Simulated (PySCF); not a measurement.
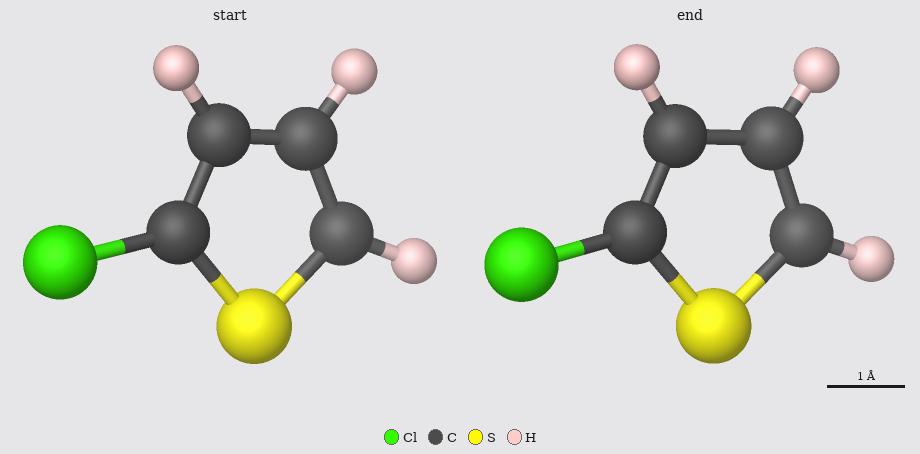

The structure of C4H3ClS before (left) and after (right) a relaxation, at one scale.

Style: ball-and-stick. Shown at a tilt.

The start comes from MMFF94s. Its atoms were then displaced at random by about 0.03 Å.

Level of theory: PBE0-D3(BJ)/def2-SVP geometry optimisation, gas phase (PySCF). 

Question: Summarise the run.

Answer: The energy falls by 74.0 kJ/mol in 7 geometry steps. A C atom moves most after the best rigid fit: 0.085 Å. By element the largest moves are C 0.085 Å, H 0.057 Å, Cl 0.053 Å, S 0.031 Å. Some distances before and after: C–C 1.272 → 1.424 Å, C–Cl 1.785 → 1.711 Å, C–H 1.125 → 1.090 Å, C–C 1.386 → 1.369 Å. Bond angles that change, for instance: C–C–H 116.4° → 123.3°, C–C–H 134.4° → 128.3°, C–C–C 118.0° → 113.0°. Cost: 35 s on 1 thread of Arm Neoverse V1 (shared host).
